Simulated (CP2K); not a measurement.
**AlSiH3SF2 ((F)2Al-S-SiH3): GFN1-xTB**

What is the energy change on altering one bond length of AlSiH3SF2 ((F)2Al-S-SiH3) at GFN1-xTB? 

The calculation is run with CP2K 2026.2.

2 further runs of the same task are left out: 1 that didn't finish, 1 set aside as unsound or not needed.

**1. The molecule**

The species is AlSiH3SF2 (8 atoms), meant as a singlet with charge 0. The shape comes from GFN2-xTB, which is rough for such elements, and wasn't checked as a minimum.

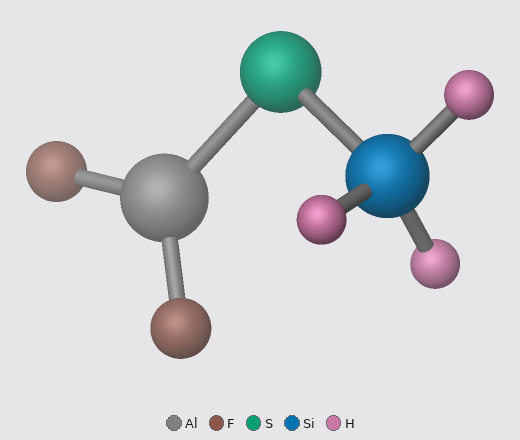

Viewed from a chosen angle; aluminium grey, fluorine brown, sulfur teal, silicon blue, hydrogen pink.

**2. Energy and gradient at GFN1-xTB**

Input file calc.inp:

```
&GLOBAL
  PROJECT_NAME calc
  RUN_TYPE ENERGY_FORCE
  PRINT_LEVEL MEDIUM
&END
&FORCE_EVAL
  METHOD QS
  &DFT
    &QS
      METHOD XTB
      EPS_DEFAULT 1.0E-10
      &XTB
        GFN_TYPE 1
        CHECK_ATOMIC_CHARGES F
      &END
    &END
    &POISSON
      PERIODIC NONE
      POISSON_SOLVER ANALYTIC
    &END
    &SCF
      SCF_GUESS ATOMIC
      EPS_SCF 1.0E-06
      MAX_SCF 30
      &OT
        MINIMIZER DIIS
        PRECONDITIONER FULL_SINGLE_INVERSE
      &END
      &OUTER_SCF
        EPS_SCF 1.0E-06
        MAX_SCF 8
      &END
    &END
    &PRINT
      &MOMENTS
        PERIODIC F
        REFERENCE COM
        MAX_MOMENT 1
      &END
      &MO_CUBES
        NLUMO 3
        NHOMO -1
        WRITE_CUBE F
      &END
      &HIRSHFELD OFF
      &END
    &END
  &END
  &SUBSYS
    &CELL
      ABC 12.6 12.4 15.7
      PERIODIC NONE
    &END
    &COORD
      SCALED T
      Al   0.50056786   0.46833629   0.42140096
      F    0.39813849   0.40190968   0.46089522
      F    0.51901151   0.45774839   0.31802516
      S    0.60186151   0.56349516   0.50402134
      Si   0.51764722   0.53745887   0.62378057
      H    0.41144008   0.58332419   0.61586210
      H    0.58490357   0.59809032   0.68197484
      H    0.51498532   0.42233306   0.64282771
    &END
  &END
  &PRINT
    &FORCES ON
    &END
  &END
&END
```

On the command line:

```sh
$ OMP_NUM_THREADS=1 cp2k.psmp -i calc.inp > calc.out 2>&1
```

What it wrote:

```text
CP2K| version string:                                       CP2K version 2026.2
[...]
 GLOBAL| Method name                                                        CP2K
[...]
 GLOBAL| Run type                                                   ENERGY_FORCE
[...]
                             - Atoms:                                          8
[...]
                             - Spherical basis functions:                     41
[...]
 Number of electrons:                                                         30
[...]
     1 OT DIIS     0.80E-01    0.0     0.12001914       -18.8004461476 -1.88E+01
[...]
    17 OT DIIS     0.80E-01    0.0     0.00000090       -18.9746098339 -1.56E-10
  *** SCF run converged in    17 steps ***
[...]
 TB_DIPOLE| Moment [Debye]          1.16036758       1.45169347       2.99212406
 TB_DIPOLE| Derivative [a.u.]       0.00000000       0.00000000       0.00000000
[...]
 ENERGY| Total FORCE_EVAL ( QS ) energy [hartree]            -18.974609833951284
 FORCES| Atomic forces [hartree/bohr]
 FORCES|   Atom     x               y               z               |f|
 FORCES|      1  6.57667465E-03  6.10583143E-03  6.29443237E-03   1.09614646E-02
 FORCES|      2  2.48525868E-03  1.20582908E-03 -3.43577871E-03   4.40852694E-03
 FORCES|      3 -1.14257467E-03 -2.41169917E-04  3.69125184E-03   3.87156040E-03
 FORCES|      4 -1.74766111E-02 -1.06492592E-02  9.05428033E-03   2.23789778E-02
 FORCES|      5  1.33671090E-02  4.33906185E-03 -2.51701146E-02   2.88277944E-02
 FORCES|      6  5.22382712E-04 -1.72485713E-03  4.73063629E-03   5.06230536E-03
 FORCES|      7 -2.60286292E-03 -1.54415709E-03  1.28844391E-03   3.28928627E-03
 FORCES|      8 -1.72937639E-03  2.50872093E-03  3.54684854E-03   4.67595530E-03
 FORCES| Sum     4.53196508E-17 -1.13190707E-16 -4.03323208E-17
 FORCES| Total atomic force                                       1.28423919E-16
[...]
```

Run time: 0.44 s. Hardware: 1 thread of Arm Neoverse V2, shared host.

**3. The distorted shape at the same level**

Input file mol.inp:

```
&GLOBAL
  PROJECT_NAME mol
  RUN_TYPE ENERGY_FORCE
  PRINT_LEVEL MEDIUM
&END GLOBAL

&FORCE_EVAL
  METHOD QUICKSTEP
  &DFT
    &QS
      METHOD XTB
      EPS_DEFAULT 1.0E-10
      &XTB
        GFN_TYPE 1
        CHECK_ATOMIC_CHARGES F
      &END XTB
    &END QS
    # no periodic images
    &POISSON
      PERIODIC NONE
      POISSON_SOLVER ANALYTIC
    &END POISSON
    # SCF settings
    &SCF
      SCF_GUESS ATOMIC
      EPS_SCF 1.0E-06
      MAX_SCF 30
      &OT
        MINIMIZER DIIS
        PRECONDITIONER FULL_SINGLE_INVERSE
      &END OT
      &OUTER_SCF
        EPS_SCF 1.0E-06
        MAX_SCF 8
      &END OUTER_SCF
    &END SCF
    # extra output
    &PRINT
      &MOMENTS
        PERIODIC F
        REFERENCE COM
        MAX_MOMENT 1
      &END MOMENTS
      &MO_CUBES
        NLUMO 3
        NHOMO -1
        WRITE_CUBE F
      &END MO_CUBES
      &HIRSHFELD OFF
      &END HIRSHFELD
    &END PRINT
  &END DFT
  &SUBSYS
    &CELL
      ABC 12.6 12.4 15.7
      PERIODIC NONE
    &END CELL
    &COORD
      SCALED T
      Al   0.50056786   0.46833629   0.42140096
      F    0.39813849   0.40190968   0.46089522
      F    0.51901151   0.45774839   0.31802516
      S    0.60186151   0.56349516   0.50402134
      Si   0.51764722   0.53745887   0.62378057
      H    0.42206214   0.57873710   0.61665408
      H    0.58490357   0.59809032   0.68197484
      H    0.51498532   0.42233306   0.64282771
    &END COORD
  &END SUBSYS
  # extra output
  &PRINT
    &FORCES ON
    &END FORCES
  &END PRINT
&END FORCE_EVAL
```

On the command line:

```sh
$ OMP_NUM_THREADS=1 cp2k.psmp mol.inp > mol.out
```

What it wrote:

```text
CP2K| version string:                                       CP2K version 2026.2
[...]
 GLOBAL| Method name                                                        CP2K
[...]
 GLOBAL| Run type                                                   ENERGY_FORCE
[...]
                             - Atoms:                                          8
[...]
                             - Spherical basis functions:                     41
[...]
 Number of electrons:                                                         30
[...]
     1 OT DIIS     0.80E-01    0.0     0.12057437       -18.7910502251 -1.88E+01
[...]
    18 OT DIIS     0.80E-01    0.0     0.00000078       -18.9662402911 -3.23E-11
  *** SCF run converged in    18 steps ***
[...]
 TB_DIPOLE| Moment [Debye]          1.03641676       1.49303317       2.90300569
 TB_DIPOLE| Derivative [a.u.]       0.00000000       0.00000000       0.00000000
[...]
 ENERGY| Total FORCE_EVAL ( QS ) energy [hartree]            -18.966240291155604
 FORCES| Atomic forces [hartree/bohr]
 FORCES|   Atom     x               y               z               |f|
 FORCES|      1  6.81316815E-03  6.10018261E-03  6.08463946E-03   1.09842763E-02
 FORCES|      2  2.42210939E-03  1.26742392E-03 -3.36681534E-03   4.33686786E-03
 FORCES|      3 -1.17346801E-03 -2.51104793E-04  3.69675667E-03   3.88665546E-03
 FORCES|      4 -1.67847784E-02 -1.07755071E-02  8.49608421E-03   2.16800319E-02
 FORCES|      5  7.80261920E-02 -2.33099457E-02 -1.85245108E-02   8.35140569E-02
 FORCES|      6 -6.79331649E-02  2.73182104E-02 -1.60428570E-03   7.32377857E-02
 FORCES|      7 -1.15321196E-03 -2.21337143E-03  1.40330063E-03   2.86324354E-03
 FORCES|      8 -2.16846223E-04  1.86411198E-03  3.81483085E-03   4.25145506E-03
 FORCES| Sum     1.56667214E-16  5.00901404E-17 -1.48752538E-16
 FORCES| Total atomic force                                       2.21767797E-16
[...]
```

Wall time 0.46 s (1 thread of Arm Neoverse V2, shared host).

**4. What came out**

At GFN1-xTB:

| quantity | value |
| --- | --- |
| first shape: total energy | -18.97461 Eh |
| first shape: dipole moment (from atomic charges alone) | 3.52 D |
| first shape: HOMO energy | -12.41 eV |
| first shape: dispersion energy | -7.40 kJ/mol |
| first shape: largest force on an atom | 1.482 eV/Å |
| distorted shape: total energy | -18.96624 Eh |
| distorted shape: dipole moment (from atomic charges alone) | 3.43 D |
| distorted shape: HOMO energy | -12.43 eV |
| distorted shape: dispersion energy | -7.41 kJ/mol |
| distorted shape: largest force on an atom | 4.294 eV/Å |
| energy change with the Si5–H6 bond shortened from 1.459 to 1.313 Å | 0.228 eV |

In words: With the Si5–H6 bond shortened from 1.459 to 1.313 Å the energy rises by 0.23 eV (22.0 kJ/mol). The first shape isn't relaxed at this level, so the change isn't measured from a minimum. The largest force (first shape) is 1.48 eV/Å: the shape isn't a stationary point for this species at this level. The dipole (first shape) comes from point charges on the atoms alone, without atomic dipoles, so it is partial. The dipole (distorted shape) comes from point charges on the atoms alone, without atomic dipoles, so it is partial.
